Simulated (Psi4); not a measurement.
**C4H10S (isobutyl mercaptan) at M06-2X/6-31G(d) (spherical functions)**

Aim: the vertical ionisation energy of C4H10S (isobutyl mercaptan) at M06-2X/6-31G* (spherical functions), from 2 runs. 

The calculation is run with Psi4 1.11.

**1. The system as given**

The species is C4H10S (15 atoms), meant as a singlet with charge 0. SMILES: `CC(C)CS`. The shape is that of a PBE0-D4/def2-TZVP optimisation. This is one conformer, not always the lowest.

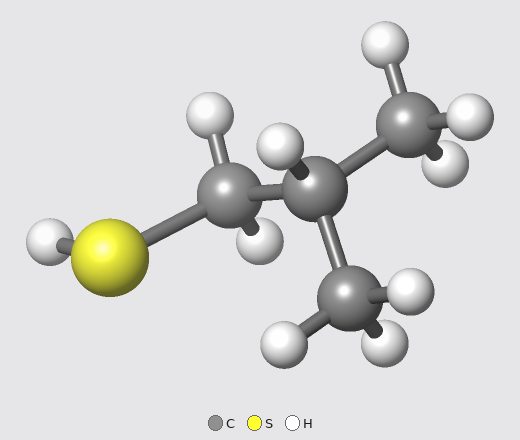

The structure, seen from a chosen angle (carbon grey, sulfur yellow, hydrogen white).

**2. Energy and forces at M06-2X/6-31G(d) (spherical functions)**

Contents of c4h10s.in:

```
memory 1.6 GB

molecule {
  C
  C 1 R2
  C 2 R3 1 A3
  C 2 R4 1 A4 3 D4
  S 4 R5 2 A5 1 D5
  H 1 R6 2 A6 3 D6
  H 1 R7 6 A7 2 D7
  H 1 R8 6 A8 7 D8
  H 2 R9 1 A9 6 D9
  H 3 R10 2 A10 9 D10
  H 3 R11 10 A11 2 D11
  H 3 R12 10 A12 11 D12
  H 4 R13 2 A13 9 D13
  H 4 R14 13 A14 2 D14
  H 5 R15 4 A15 13 D15

  R2 = 1.521594
  R3 = 1.522477
  A3 = 110.89703
  R4 = 1.523606
  A4 = 112.12113
  D4 = 122.61412
  R5 = 1.818411
  A5 = 110.7103
  D5 = 63.22245
  R6 = 1.091738
  A6 = 112.00355
  D6 = 178.36156
  R7 = 1.09472
  A7 = 107.65769
  D7 = -121.70345
  R8 = 1.092487
  A8 = 107.96502
  D8 = -116.1536
  R9 = 1.097133
  A9 = 108.45936
  D9 = 59.58608
  R10 = 1.092869
  A10 = 111.59598
  D10 = -58.93486
  R11 = 1.094548
  A11 = 107.90341
  D11 = 121.94072
  R12 = 1.092492
  A12 = 107.93406
  D12 = 116.02732
  R13 = 1.091461
  A13 = 109.74459
  D13 = 63.94022
  R14 = 1.093577
  A14 = 108.54688
  D14 = -119.99476
  R15 = 1.341491
  A15 = 96.7205
  D15 = 53.45594
  symmetry c1
}

set {
  basis 6-31G*
  puream true
  e_convergence 1e-09
  d_convergence 1e-08
  scf_type pk
  dft_radial_points 99
  dft_spherical_points 590
}

e, wfn = gradient('m06-2x', return_wfn=True)
oeprop(wfn, 'MAYER_INDICES', 'WIBERG_LOWDIN_INDICES', 'LOWDIN_CHARGES', title='M06-2X')
```

On the command line:

```sh
$ psi4 c4h10s.in c4h10s.out -n 1
```

c4h10s.out:

```text
[...]
  Running in c1 symmetry.
[...]
  Nuclear repulsion =  235.629559544747508
[...]
  Multiplicity = 1
[...]
  Nalpha       = 25
  Nbeta        = 25
[...]
    Number of basis functions: 94
[...]
   @RKS iter   1:  -556.26012078745555   -2.68218e-01   6.99799e-03 DIIS/ADIIS
[...]
   @RKS iter  11:  -556.50380052105038   -6.25278e-12   6.78745e-09 DIIS
[...]
  @RKS Final Energy:  -556.50380052105038
   => Energetics <=
    Nuclear Repulsion Energy =            235.6295595447475080
    One-Electron Energy =               -1229.3256143880021227
    Two-Electron Energy =                 461.6181636884441559
    DFT Exchange-Correlation Energy =     -24.4259093662398996
    Empirical Dispersion Energy =           0.0000000000000000
    VV10 Nonlocal Energy =                  0.0000000000000000
    Total Energy =                       -556.5038005210503798
[...]
 Multipole Moments:
 ------------------------------------------------------------------------------------
     Multipole            Electronic (a.u.)      Nuclear  (a.u.)        Total (a.u.)
 ------------------------------------------------------------------------------------
 L = 1.  Multiply by 2.5417464519 to convert [e a0] to [Debye]
 Dipole X            :          1.6036340           -1.3853852            0.2182488
 Dipole Y            :          7.7597217           -8.3028168           -0.5430951
 Dipole Z            :          0.7040680           -0.3860696            0.3179984
 Magnitude           :                                                    0.6661139
[...]
  -Total Gradient:
     Atom            X                  Y                   Z
    ------   -----------------  -----------------  -----------------
       1       -0.000176733574     0.000041061294     0.003082330048
       2        0.003122661466    -0.001507787390    -0.001206817075
       3       -0.000071120856     0.002918853104    -0.000930266282
       4       -0.002809702717     0.001540911117    -0.002103428691
       5        0.000671699777    -0.005439197643     0.002131971404
       6        0.000232972520    -0.001271547630     0.000580289349
       7       -0.001292220130     0.000662178692     0.000179024353
       8        0.001025427314     0.000755444912     0.000315176754
       9        0.000814065873    -0.000436807840    -0.000411191116
      10        0.000031739169    -0.000081415872    -0.001248099130
      11       -0.001227836702     0.000430027160     0.000543887905
      12        0.001050521154     0.000600259421     0.000536910903
[...]
```

Wall time 51 s (1 thread of Intel Xeon 6975P-C (Granite Rapids), shared host); peak memory 0.94 GiB.

**3. The doublet cation, same level**

Contents of c4h10s.in:

```
memory 1600 MB

molecule {
  1 2
  C     -1.056000    -0.674500     0.878000
  C      0.232300    -0.022700     0.397700
  C      1.263900    -1.075300     0.015900
  C     -0.002200     0.908500    -0.785200
  S     -1.078400     2.294700    -0.308900
  H     -1.799000     0.064600     1.183900
  H     -1.499300    -1.281100     0.081800
  H     -0.862800    -1.330600     1.729900
  H      0.643000     0.580300     1.217100
  H      2.207500    -0.619700    -0.294600
  H      0.900500    -1.693400    -0.811100
  H      1.472000    -1.739200     0.858200
  H      0.951100     1.311200    -1.132100
  H     -0.465300     0.354500    -1.606500
  H     -0.981000     2.972600    -1.462400
  symmetry c1
}

set {
  basis 6-31G*
  reference uks
  puream true
  e_convergence 1e-09
  d_convergence 1e-08
  scf_type pk
  dft_radial_points 99
  dft_spherical_points 590
  maxiter 200
}

result, w = gradient('m06-2x', return_wfn=True)
oeprop(w, 'MULLIKEN_CHARGES', 'WIBERG_LOWDIN_INDICES', 'MAYER_INDICES')
```

On the command line:

```sh
$ psi4 -i c4h10s.in -o c4h10s.out -n 1
```

c4h10s.out:

```text
[...]
  Running in c1 symmetry.
[...]
  Nuclear repulsion =  235.629546044364105
[...]
  Multiplicity = 2
[...]
  Nalpha       = 25
  Nbeta        = 24
[...]
    Number of basis functions: 94
[...]
   @UKS iter   1:  -555.93682743594377    5.50744e-02   6.84474e-03 DIIS/ADIIS
[...]
   @UKS iter  16:  -556.16709915756553   -1.71667e-11   9.19810e-09 DIIS
[...]
   @S^2 Observed:                7.538834664E-01
[...]
  @UKS Final Energy:  -556.16709915756553
   => Energetics <=
    Nuclear Repulsion Energy =            235.6295460443641048
    One-Electron Energy =               -1218.0139438126825553
    Two-Electron Energy =                 450.4776981785263956
    DFT Exchange-Correlation Energy =     -24.2603995677735469
    Empirical Dispersion Energy =           0.0000000000000000
    VV10 Nonlocal Energy =                  0.0000000000000000
    Total Energy =                       -556.1670991575655307
[...]
 Multipole Moments:
 ------------------------------------------------------------------------------------
     Multipole            Electronic (a.u.)      Nuclear  (a.u.)        Total (a.u.)
 ------------------------------------------------------------------------------------
 L = 1.  Multiply by 2.5417464519 to convert [e a0] to [Debye]
 Dipole X            :         -3.8056407            3.4939736           -0.3116670
 Dipole Y            :          9.1566779           -7.6655272            1.4911507
 Dipole Z            :         -1.1844136            0.1922502           -0.9921634
 Magnitude           :                                                    1.8179810
[...]
  -Total Gradient:
     Atom            X                  Y                   Z
    ------   -----------------  -----------------  -----------------
       1        0.001902896778     0.002390401751     0.003896966551
       2        0.001338633082    -0.000560235892    -0.014038828872
       3       -0.004584049012     0.000849137294     0.006791562014
       4       -0.002305027633     0.007633545081    -0.010804218930
       5       -0.005397852732     0.007813400495     0.003142414572
       6        0.003678184061    -0.001929596385    -0.003223670961
       7        0.000371222169     0.001181319689     0.000344941798
       8        0.000417447398    -0.001374151941    -0.000160923294
       9       -0.001503814029    -0.000033058066    -0.000589569768
      10       -0.001366080954     0.000291584259    -0.000276793380
      11        0.000673458741     0.000792622817     0.000420639670
      12        0.001186432203    -0.001539186873    -0.000757131392
[...]
```

It took 98 s on 1 thread of Intel Xeon 6975P-C (Granite Rapids), shared host; peak memory 0.95 GiB.

**4. What came out**

At M06-2X/6-31G* (spherical functions):

| quantity | value |
| --- | --- |
| singlet C4H10S: total energy | -556.50380 Eh |
| singlet C4H10S: dipole moment | 1.69 D |
| singlet C4H10S: HOMO energy | -7.78 eV |
| singlet C4H10S: LUMO energy | 1.97 eV |
| singlet C4H10S: HOMO–LUMO gap | 9.75 eV |
| singlet C4H10S: largest force on an atom | 0.302 eV/Å |
| doublet cation: total energy | -556.16710 Eh |
| doublet cation: HOMO energy (highest over α and β) | -15.09 eV |
| doublet cation: LUMO energy (lowest over α and β) | -10.33 eV |
| doublet cation: ⟨S²⟩ | 0.754 |
| doublet cation: largest force on an atom | 0.726 eV/Å |
| vertical ionisation energy (to the doublet cation) | 9.162 eV |

In words: Removing an electron at fixed nuclei costs 9.16 eV (884 kJ/mol). The largest force (singlet C4H10S) is 0.30 eV/Å: the shape isn't a stationary point for this species at this level. The negative HOMO energy of the first species, 7.78 eV, lies 1.38 eV below that difference.
